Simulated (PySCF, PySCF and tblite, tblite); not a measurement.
# C6H13FGe: telling isomers apart by computed NMR, part 2 of 4

PySCF and tblite. Atoms count from 0. The steps go on from the part before.

## (7) The ensemble, isomer A: properties at WP04/6-31G*

The job: settings as JSON, then the geometry in Å.

```
{"job": {"study": "conf", "smiles": "F[C@@H]1CCC[C@H]([GeH3])C1", "search": {"seed": 2297, "n_embed": 60, "ff_keep": 14, "window": 2.5, "nmax": 5, "temps": [250, 298.15, 350], "t_ref": 298.15, "order": 0.002}, "level": {"nmr": {"xc": "WP04", "basis": "6-31G*"}, "sp": {"xc": "PBE0", "basis": "def2-SVP"}}, "kind": "conf"}, "charge": 0, "multiplicity": 1}
F      1.506693    -0.769022     2.550264
C      1.136405    -0.735705     1.214728
C      1.948048     0.331632     0.492295
C      1.527068     0.392083    -0.972837
C      0.032292     0.677284    -1.087216
C     -0.784930    -0.378303    -0.348109
Ge    -2.727330     0.012727    -0.481673
C     -0.356494    -0.451625     1.113325
H      1.369236    -1.733901     0.819000
H      1.765405     1.294490     0.974561
H      3.012349     0.105757     0.580626
H      1.752895    -0.562752    -1.454393
H      2.096110     1.169296    -1.486405
H     -0.180804     1.662404    -0.662135
H     -0.260782     0.699809    -2.140482
H     -0.592888    -1.351930    -0.812634
H     -3.042109     1.337830     0.135120
H     -3.180814     0.067033    -1.906369
H     -3.553545    -1.016350     0.221030
H     -0.912489    -1.233133     1.638405
H     -0.563235     0.499320     1.612427
```

Standard output:

```text
conformer  sym    E(xTB)   E(DFT)   G(298.15 K)  weight  dipole/D
    1     C1      0.000    0.538    1.680   0.0554    2.521
    2     C1      3.165    0.000    0.000   0.9446    1.782

mean shielding (ppm) by class
class atoms           250 K   298.15 K      350 K
  0 F  0            380.481    380.574    380.664
  1 C  1              96.39     96.402     96.414
  2 C  2            151.412    151.441    151.469
  3 C  3            157.984    158.049    158.112
  4 C  4            154.795    154.812    154.828
  5 C  5            157.952    157.957    157.961
  6 Ge 6            1650.32   1650.438   1650.552
  7 C  7            148.153    148.169    148.184
  8 H  8             28.066     28.061     28.056
  9 H  9             31.047     31.041     31.036
 10 H  10            30.639     30.648     30.657
 11 H  11            31.357     31.355     31.353
 12 H  12            30.893     30.887     30.881
 13 H  13            31.324     31.317      31.31
 14 H  14            30.994     30.995     30.996
 15 H  15            31.434     31.429     31.425
 16 H  16,17,18      29.528     29.526     29.524
 17 H  19            30.515     30.523     30.531
 18 H  20             30.98     30.973     30.966
```

The search (ETKDG, UFF, GFN2-xTB) embedded 60 structures, kept 8 distinct ones after the force field and 2 after xTB; 2 were carried on (window 2.5 kcal/mol at the search's own energies). Energies: PBE0/def2-SVP with D3(BJ).

The conformers at 298 K:

```tsv
no.	group	mirror pair	ΔE xTB	ΔE DFT	ΔG	weight (%)	μ (D)	A, B, C (GHz)
1	C1	no	0.00	0.54	1.68	5.5	2.52	2.21, 1.09, 0.95
2	C1	no	3.17	0.00	0.00	94.5	1.78	2.64, 0.68, 0.56
```

Energies in kcal/mol. ΔG holds xTB vibrations and rotation, symmetry numbers and mirror pairs.

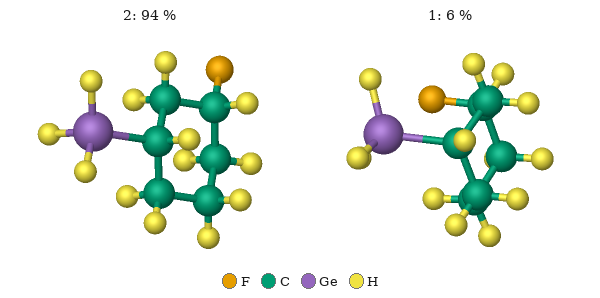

The conformers with their weights.

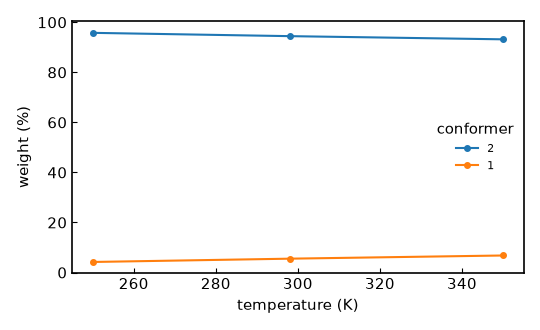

Weights against temperature.

Other ways of weighting, at the same temperature:

```tsv
scheme	2	1	mean μ (D)
DFT free energy	94	6	1.82
DFT energy, symmetry counted	71	29	1.99
DFT energy alone	71	29	1.99
xTB energy, symmetry counted	0	100	2.52
xTB free energy	3	97	2.50
lowest conformer only	100	0	1.78
equal weights	50	50	2.15
conformers found from three starts alone	100	0	1.78
```

Shifts against references run at the same level (1H TMS 32.67, 13C TMS 186.1, 19F CFCl3 194.2 ppm of shielding), by class of atoms, at 298 K:

```tsv
atoms	environment	no. 2	no. 1	average
C1	sp3 CH bonded to F	89.7	88.8	89.7
C7	sp3 CH2 in a ring	38.0	36.8	37.9
C2	sp3 CH2 in a ring	34.8	32.6	34.6
C4	sp3 CH2 in a ring	31.3	30.1	31.3
C5	sp3 CH bonded to Ge	28.1	27.8	28.1
C3	sp3 CH2 in a ring	28.3	23.4	28.0
H8	hydrogen on an sp3 CH bonded to F	4.59	4.98	4.61
H16, H17, H18	hydrogen on a germanium bonded to C	3.13	3.32	3.14
H19	hydrogen on an sp3 CH2 in a ring	2.18	1.57	2.15
H10	hydrogen on an sp3 CH2 in a ring	2.06	1.33	2.02
H12	hydrogen on an sp3 CH2 in a ring	1.76	2.23	1.78
H20	hydrogen on an sp3 CH2 in a ring	1.67	2.22	1.70
H14	hydrogen on an sp3 CH2 in a ring	1.68	1.61	1.67
H9	hydrogen on an sp3 CH2 in a ring	1.60	2.01	1.63
H13	hydrogen on an sp3 CH2 in a ring	1.32	1.85	1.35
H11	hydrogen on an sp3 CH2 in a ring	1.31	1.45	1.31
H15	hydrogen on an sp3 CH bonded to Ge	1.22	1.57	1.24
F0	fluorine on an sp3 carbon	-186.0	-193.0	-186.4
Ge6	germanium bonded to C, 3 H	1650 (σ)	1659 (σ)	1650 (σ)
```

Effective distances for nuclear Overhauser effects, ⟨r⁻⁶⟩^(−1/6) over all pairs of two classes (Å): H9···H10 1.77; H11···H12 1.77; H13···H14 1.77; H19···H20 1.77; H14···H15 2.46; H11···H14 2.47; H12···H13 2.47; H15···H19 2.47.

## (8) GFN2-xTB relaxation, isomer B, conformer 1

The job: settings as JSON, then the geometry in Å.

```
{"job": {"xc": "GFN2-xTB", "basis": "xTB", "kind": "relax"}, "charge": 0, "multiplicity": 1}
F      1.657500    -2.052500     1.392200
C      0.835100    -1.008300     0.952100
C      1.707200     0.233300     0.737300
C      0.851500     1.400500     0.181500
C      0.134700     0.990500    -1.099900
C     -0.709300    -0.288200    -0.945200
Ge    -2.339900     0.053900     0.083400
C      0.130100    -1.427900    -0.326500
H      0.096900    -0.811600     1.758600
H      2.157100     0.543600     1.700400
H      2.513900     0.003100     0.015900
H      1.509400     2.259600    -0.011900
H      0.104900     1.709200     0.964500
H     -0.508700     1.828200    -1.448100
H      0.894200     0.832500    -1.898400
H     -1.041500    -0.608100    -1.940300
H     -2.006700     0.518700     1.530600
H     -3.169300     1.147400    -0.621700
H     -3.177100    -1.249200     0.161400
H      0.889100    -1.760500    -1.067100
H     -0.537800    -2.297500    -0.119400
```

Standard output:

```text
step      E/eV     max force
  0    -711.30942    0.904
  1    -711.39001    0.608
  2    -711.43548    0.381
  3    -711.45298    0.317
  4    -711.46265    0.291
  5    -711.46770    0.196
  6    -711.47180    0.204
  7    -711.47532    0.206
  8    -711.47859    0.198
  9    -711.48096    0.143
 10    -711.48308    0.138
 11    -711.48536    0.179
 12    -711.48755    0.147
 13    -711.48900    0.086
 14    -711.48980    0.079
 15    -711.49044    0.075
 16    -711.49122    0.072
 17    -711.49212    0.074
 18    -711.49281    0.060
 19    -711.49326    0.048
 20    -711.49362    0.043
 21    -711.49398    0.055
 22    -711.49427    0.041
 23    -711.49445    0.026
 24    -711.49445    0.026
 25    -711.49452    0.020
 26    -711.49466    0.014
 27    -711.49468    0.015
 28    -711.49474    0.012
 29    -711.49476    0.011
 30    -711.49480    0.011
 31    -711.49482    0.011
 32    -711.49485    0.012
 33    -711.49487    0.013
 34    -711.49491    0.016
 35    -711.49496    0.015
 36    -711.49501    0.013
 37    -711.49506    0.014
 38    -711.49511    0.017
 39    -711.49515    0.014
 40    -711.49518    0.012
 41    -711.49522    0.013
 42    -711.49526    0.014
 43    -711.49529    0.015
 44    -711.49531    0.013
 45    -711.49534    0.012
 46    -711.49536    0.011
 47    -711.49538    0.009
 48    -711.49539    0.005
 49    -711.49540    0.006
 50    -711.49540    0.005
 51    -711.49541    0.005
 52    -711.49541    0.004
 53    -711.49542    0.004
 54    -711.49542    0.005
 55    -711.49542    0.004
```

Gain 0.186 eV; displacement 0.07 Å root mean square.

GFN2-xTB relaxation, isomer B, conformer 2:

The job: settings as JSON, then the geometry in Å.

```
{"job": {"xc": "GFN2-xTB", "basis": "xTB", "kind": "relax"}, "charge": 0, "multiplicity": 1}
F      1.277100    -2.231000    -0.266400
C      1.197500    -1.220100     0.677900
C      2.036300    -0.016700     0.233400
C      1.404700     0.660600    -1.012900
C     -0.053700     1.047000    -0.733800
C     -0.885600    -0.169300    -0.305800
Ge    -2.714800     0.383000     0.079500
C     -0.255500    -0.829600     0.940700
H      1.640300    -1.621200     1.633700
H      2.085100     0.725800     1.062600
H      3.058400    -0.342500    -0.012500
H      1.450200    -0.045500    -1.869200
H      1.985300     1.563100    -1.253400
H     -0.080300     1.833200     0.043800
H     -0.487500     1.485100    -1.670000
H     -0.922300    -0.903600    -1.123700
H     -3.545200    -0.858000     0.500100
H     -2.711100     1.404900     1.240900
H     -3.336900     1.027200    -1.176300
H     -0.836200    -1.744600     1.203800
H     -0.314600    -0.131200     1.807000
```

Standard output:

```text
step      E/eV     max force
  0    -711.28074    1.078
  1    -711.36744    0.541
  2    -711.41913    0.399
  3    -711.43338    0.278
  4    -711.44099    0.228
  5    -711.44572    0.141
  6    -711.44997    0.211
  7    -711.45307    0.186
  8    -711.45549    0.117
  9    -711.45716    0.087
 10    -711.45857    0.102
 11    -711.45978    0.121
 12    -711.46073    0.089
 13    -711.46134    0.045
 14    -711.46174    0.039
 15    -711.46174    0.039
 16    -711.46190    0.036
 17    -711.46231    0.033
 18    -711.46244    0.027
 19    -711.46271    0.031
 20    -711.46288    0.031
 21    -711.46308    0.040
 22    -711.46325    0.037
 23    -711.46341    0.032
 24    -711.46356    0.030
 25    -711.46370    0.035
 26    -711.46383    0.041
 27    -711.46397    0.030
 28    -711.46411    0.025
 29    -711.46424    0.026
 30    -711.46434    0.024
 31    -711.46441    0.015
 32    -711.46445    0.013
 33    -711.46449    0.014
 34    -711.46454    0.022
 35    -711.46459    0.019
 36    -711.46463    0.013
 37    -711.46466    0.011
 38    -711.46469    0.018
 39    -711.46472    0.017
 40    -711.46474    0.011
 41    -711.46476    0.011
 42    -711.46479    0.016
 43    -711.46482    0.020
 44    -711.46484    0.016
 45    -711.46486    0.012
 46    -711.46487    0.010
 47    -711.46488    0.012
 48    -711.46490    0.014
 49    -711.46491    0.011
 50    -711.46493    0.011
 51    -711.46494    0.011
 52    -711.46496    0.010
 53    -711.46498    0.013
 54    -711.46501    0.013
 55    -711.46503    0.012
 56    -711.46505    0.010
 57    -711.46506    0.009
 58    -711.46507    0.008
 59    -711.46508    0.006
 60    -711.46509    0.007
 61    -711.46509    0.007
 62    -711.46510    0.005
 63    -711.46510    0.004
 64    -711.46511    0.006
 65    -711.46511    0.007
 66    -711.46512    0.008
 67    -711.46513    0.007
 68    -711.46513    0.005
 69    -711.46514    0.005
 70    -711.46514    0.003
```

Gain 0.184 eV; displacement 0.06 Å root mean square.

## (9) Shieldings, isomer B, conformer 1: WP04/6-31G*

The job: settings as JSON, then the geometry in Å.

```
{"job": {"xc": "WP04", "basis": "6-31G*", "kind": "nmr", "pop": false}, "charge": 0, "multiplicity": 1}
F      1.604168    -2.029642     1.409375
C      0.821378    -0.990753     0.933244
C      1.689046     0.243498     0.731504
C      0.843706     1.384219     0.176073
C      0.170863     0.968573    -1.126534
C     -0.686640    -0.278095    -0.928181
Ge    -2.330250     0.066718     0.145418
C      0.158949    -1.416079    -0.367458
H      0.063343    -0.811978     1.709654
H      2.146884     0.528104     1.680599
H      2.490302    -0.004882     0.031416
H      1.473241     2.259971     0.008005
H      0.076481     1.658408     0.906376
H     -0.450386     1.788390    -1.498195
H      0.938440     0.764877    -1.879469
H     -1.058519    -0.594003    -1.911371
H     -2.128404     0.528267     1.554982
H     -3.155267     1.120008    -0.526548
H     -3.160695    -1.175538     0.219603
H      0.941579    -1.691444    -1.080959
H     -0.457140    -2.301676    -0.188007
```

Standard output:

```text
coarse grid: 75936 points
cycle   1  E = -2431.9442509903  dE =  1.015e-01  |g| = 9.079e-01  |ddm| = 4.102e+00
cycle   2  E = -2431.8019517595  dE =  1.423e-01  |g| = 1.260e+00  |ddm| = 2.010e+00
cycle   3  E = -2432.1144490853  dE = -3.125e-01  |g| = 1.023e-01  |ddm| = 1.257e+00
cycle   4  E = -2432.1163210843  dE = -1.872e-03  |g| = 4.300e-02  |ddm| = 1.173e-01
cycle   5  E = -2432.1167061834  dE = -3.851e-04  |g| = 1.028e-02  |ddm| = 4.641e-02
cycle   6  E = -2432.1167292988  dE = -2.312e-05  |g| = 3.603e-03  |ddm| = 1.395e-02
cycle   7  E = -2432.1167318043  dE = -2.505e-06  |g| = 6.811e-04  |ddm| = 3.887e-03
final grid: 161728 points
cycle   8  E = -2432.1166848520  dE = -1.485e-07  |g| = 1.012e-03  |ddm| = 4.008e-03
cycle   9  E = -2432.1166844207  dE =  4.313e-07  |g| = 1.649e-03  |ddm| = 2.707e-03
cycle  10  E = -2432.1166851264  dE = -7.057e-07  |g| = 7.216e-05  |ddm| = 1.663e-03
cycle  11  E = -2432.1166851275  dE = -1.087e-09  |g| = 2.589e-05  |ddm| = 9.689e-05
cycle  12  E = -2432.1166851277  dE = -1.237e-10  |g| = 4.409e-06  |ddm| = 2.305e-05
converged SCF energy = -2432.1166851277

GIAO shielding tensors (ppm)
atom      isotropic    diamagn.    paramagn.     s11        s22        s33       span
  0 F      383.841     470.248     -86.407    365.329    372.594    413.600     48.271
  1 C       97.918     245.911    -147.993     62.280     81.281    150.194     87.914
  2 C      150.875     247.166     -96.291    141.636    151.704    159.285     17.649
  3 C      159.824     247.486     -87.662    152.953    158.908    167.610     14.658
  4 C      155.111     246.101     -90.990    150.281    153.493    161.560     11.279
  5 C      155.802     241.202     -85.400    148.542    156.296    162.567     14.025
  6 Ge    1665.027    2763.231   -1098.204   1594.223   1626.319   1774.538    180.316
  7 C      148.386     248.066     -99.680    139.318    148.307    157.533     18.215
  8 H       27.791      32.434      -4.642     23.819     28.168     31.387      7.568
  9 H       30.562      29.614       0.948     26.815     28.868     36.003      9.188
 10 H       31.069      31.098      -0.030     28.370     29.254     35.582      7.212
 11 H       31.005      29.882       1.123     26.267     29.081     37.668     11.401
 12 H       31.042      33.084      -2.042     27.332     31.061     34.732      7.400
 13 H       30.908      30.788       0.120     26.612     29.842     36.269      9.657
 14 H       31.103      31.376      -0.273     27.228     29.153     36.928      9.700
 15 H       30.881      29.337       1.545     27.083     28.792     36.769      9.686
 16 H       29.238      32.053      -2.814     22.374     25.893     39.447     17.073
 17 H       29.559      30.456      -0.897     22.746     24.492     41.439     18.693
 18 H       29.501      30.443      -0.942     22.730     24.489     41.285     18.555
 19 H       30.828      31.445      -0.617     27.822     29.066     35.595      7.773
 20 H       30.401      30.749      -0.347     26.340     29.972     34.892      8.552
```

Wall time 28 s (1 thread of Arm Neoverse V2, shared host); peak memory 0.81 GiB.

This run: HOMO -9.24 eV, LUMO -0.49 eV; dipole 1.87 D.

## (10) Single-point energy, isomer B, conformer 1: PBE0/def2-SVP

Changed since step 9:

```diff
@@ -1,2 +1,2 @@
-{"job": {"xc": "WP04", "basis": "6-31G*", "kind": "nmr", "pop": false}, "charge": 0, "multiplicity": 1}
+{"job": {"xc": "PBE0", "basis": "def2-SVP", "kind": "sp"}, "charge": 0, "multiplicity": 1}
 F      1.604168    -2.029642     1.409375
```

Standard output:

```text
coarse grid: 75936 points
cycle   1  E = -2412.0883465966  dE =  2.072e-01  |g| = 6.286e-01  |ddm| = 4.541e+00
cycle   2  E = -2412.0585587400  dE =  2.979e-02  |g| = 7.733e-01  |ddm| = 1.638e+00
cycle   3  E = -2412.1577894549  dE = -9.923e-02  |g| = 5.956e-02  |ddm| = 9.727e-01
cycle   4  E = -2412.1583181823  dE = -5.287e-04  |g| = 2.934e-02  |ddm| = 7.810e-02
cycle   5  E = -2412.1584680574  dE = -1.499e-04  |g| = 5.941e-03  |ddm| = 3.571e-02
cycle   6  E = -2412.1584753058  dE = -7.248e-06  |g| = 2.016e-03  |ddm| = 1.041e-02
final grid: 161728 points
cycle   7  E = -2412.1584491055  dE =  8.447e-07  |g| = 2.835e-03  |ddm| = 7.295e-03
cycle   8  E = -2412.1584468371  dE =  2.268e-06  |g| = 4.161e-03  |ddm| = 7.991e-03
cycle   9  E = -2412.1584510732  dE = -4.236e-06  |g| = 2.040e-04  |ddm| = 4.852e-03
cycle  10  E = -2412.1584510797  dE = -6.507e-09  |g| = 2.715e-05  |ddm| = 2.246e-04
cycle  11  E = -2412.1584510799  dE = -1.646e-10  |g| = 6.416e-06  |ddm| = 3.806e-05
converged SCF energy = -2412.1584510799
```

It took 19 s on 1 thread of Arm Neoverse V2, shared host; peak memory 0.76 GiB.

In short: HOMO -8.20 eV, LUMO 1.10 eV; dipole 1.79 D.

## (11) Shieldings, isomer B, conformer 2: WP04/6-31G*

The job: settings as JSON, then the geometry in Å.

```
{"job": {"xc": "WP04", "basis": "6-31G*", "kind": "nmr", "pop": false}, "charge": 0, "multiplicity": 1}
F      1.257356    -2.196775    -0.260871
C      1.209013    -1.194132     0.695553
C      2.039992    -0.007799     0.218117
C      1.404432     0.641229    -1.008849
C     -0.031411     1.059012    -0.709564
C     -0.861193    -0.150404    -0.291490
Ge    -2.744497     0.362640     0.060428
C     -0.246792    -0.810300     0.939121
H      1.648603    -1.637498     1.600088
H      2.104343     0.712955     1.035430
H      3.049083    -0.350289    -0.018648
H      1.407518    -0.076977    -1.831529
H      1.995412     1.507350    -1.313331
H     -0.037072     1.801342     0.094958
H     -0.473902     1.523591    -1.595139
H     -0.845808    -0.878302    -1.109314
H     -3.584479    -0.806873     0.465331
H     -2.823638     1.361631     1.173094
H     -3.385046     0.990067    -1.136717
H     -0.811448    -1.708627     1.203016
H     -0.279384    -0.124897     1.789845
```

Standard output:

```text
coarse grid: 75936 points
cycle   1  E = -2431.9411805100  dE =  9.594e-02  |g| = 9.231e-01  |ddm| = 4.102e+00
cycle   2  E = -2431.7530107407  dE =  1.882e-01  |g| = 1.348e+00  |ddm| = 2.097e+00
cycle   3  E = -2432.1183497126  dE = -3.653e-01  |g| = 1.117e-01  |ddm| = 1.377e+00
cycle   4  E = -2432.1205463354  dE = -2.197e-03  |g| = 4.761e-02  |ddm| = 1.322e-01
cycle   5  E = -2432.1210106489  dE = -4.643e-04  |g| = 1.131e-02  |ddm| = 5.001e-02
cycle   6  E = -2432.1210374275  dE = -2.678e-05  |g| = 3.954e-03  |ddm| = 1.425e-02
cycle   7  E = -2432.1210401317  dE = -2.704e-06  |g| = 5.675e-04  |ddm| = 3.662e-03
final grid: 161728 points
cycle   8  E = -2432.1209573744  dE = -2.069e-07  |g| = 8.439e-04  |ddm| = 4.093e-03
cycle   9  E = -2432.1209570834  dE =  2.911e-07  |g| = 1.353e-03  |ddm| = 2.237e-03
cycle  10  E = -2432.1209575663  dE = -4.829e-07  |g| = 4.606e-05  |ddm| = 1.378e-03
cycle  11  E = -2432.1209575666  dE = -3.733e-10  |g| = 1.694e-05  |ddm| = 5.398e-05
converged SCF energy = -2432.1209575666

GIAO shielding tensors (ppm)
atom      isotropic    diamagn.    paramagn.     s11        s22        s33       span
  0 F      396.893     476.455     -79.562    353.268    407.359    430.052     76.784
  1 C       99.124     238.361    -139.237     66.020     83.595    147.755     81.735
  2 C      153.034     247.005     -93.970    146.516    153.792    158.796     12.280
  3 C      160.419     245.570     -85.151    152.137    158.176    170.944     18.807
  4 C      154.396     247.064     -92.668    148.770    151.716    162.701     13.931
  5 C      159.953     243.661     -83.708    149.713    159.628    170.519     20.807
  6 Ge    1650.136    2762.885   -1112.749   1586.358   1590.849   1773.202    186.844
  7 C      149.588     249.206     -99.618    140.600    147.959    160.204     19.604
  8 H       27.867      27.768       0.099     25.087     27.044     31.469      6.382
  9 H       31.310      31.119       0.191     28.700     29.039     36.192      7.492
 10 H       30.674      28.404       2.270     26.783     28.689     36.549      9.765
 11 H       30.748      31.173      -0.425     28.050     28.990     35.204      7.154
 12 H       31.167      29.523       1.644     26.431     29.383     37.685     11.254
 13 H       31.245      33.126      -1.881     26.719     31.887     35.129      8.411
 14 H       30.855      31.297      -0.443     25.140     31.445     35.979     10.839
 15 H       30.758      31.846      -1.088     26.785     31.152     34.336      7.550
 16 H       29.493      30.244      -0.751     22.678     24.540     41.260     18.582
 17 H       29.748      31.117      -1.370     23.265     25.383     40.595     17.330
 18 H       29.484      30.288      -0.804     22.715     24.547     41.191     18.475
 19 H       30.530      30.949      -0.418     25.303     30.699     35.589     10.285
 20 H       31.247      33.003      -1.756     27.348     31.435     34.958      7.610
```

It took 26 s on 1 thread of Arm Neoverse V2, shared host; peak memory 0.88 GiB.

This run: HOMO -8.77 eV, LUMO -0.39 eV; dipole 1.50 D.

## (12) Single-point energy, isomer B, conformer 2: PBE0/def2-SVP

Changed since step 11:

```diff
@@ -1,2 +1,2 @@
-{"job": {"xc": "WP04", "basis": "6-31G*", "kind": "nmr", "pop": false}, "charge": 0, "multiplicity": 1}
+{"job": {"xc": "PBE0", "basis": "def2-SVP", "kind": "sp"}, "charge": 0, "multiplicity": 1}
 F      1.257356    -2.196775    -0.260871
```

Standard output:

```text
coarse grid: 75936 points
cycle   1  E = -2412.0891552011  dE =  1.944e-01  |g| = 6.340e-01  |ddm| = 4.559e+00
cycle   2  E = -2412.0494019613  dE =  3.975e-02  |g| = 8.044e-01  |ddm| = 1.369e+00
cycle   3  E = -2412.1610089764  dE = -1.116e-01  |g| = 6.619e-02  |ddm| = 8.155e-01
cycle   4  E = -2412.1616849353  dE = -6.760e-04  |g| = 2.888e-02  |ddm| = 7.952e-02
cycle   5  E = -2412.1618219776  dE = -1.370e-04  |g| = 5.898e-03  |ddm| = 3.179e-02
cycle   6  E = -2412.1618287024  dE = -6.725e-06  |g| = 1.746e-03  |ddm| = 9.470e-03
final grid: 161728 points
cycle   7  E = -2412.1618146584  dE =  5.207e-07  |g| = 2.428e-03  |ddm| = 5.951e-03
cycle   8  E = -2412.1618131764  dE =  1.482e-06  |g| = 3.483e-03  |ddm| = 6.326e-03
cycle   9  E = -2412.1618160750  dE = -2.899e-06  |g| = 1.700e-04  |ddm| = 3.771e-03
cycle  10  E = -2412.1618160796  dE = -4.639e-09  |g| = 1.571e-05  |ddm| = 1.514e-04
cycle  11  E = -2412.1618160796  dE = -4.366e-11  |g| = 6.724e-06  |ddm| = 2.544e-05
converged SCF energy = -2412.1618160796
```

Run time: 19 s. Hardware: 1 thread of Arm Neoverse V2, shared host; peak memory 0.73 GiB.

In short: HOMO -7.75 eV, LUMO 1.12 eV; dipole 1.49 D.

[end of part 2 of 4]
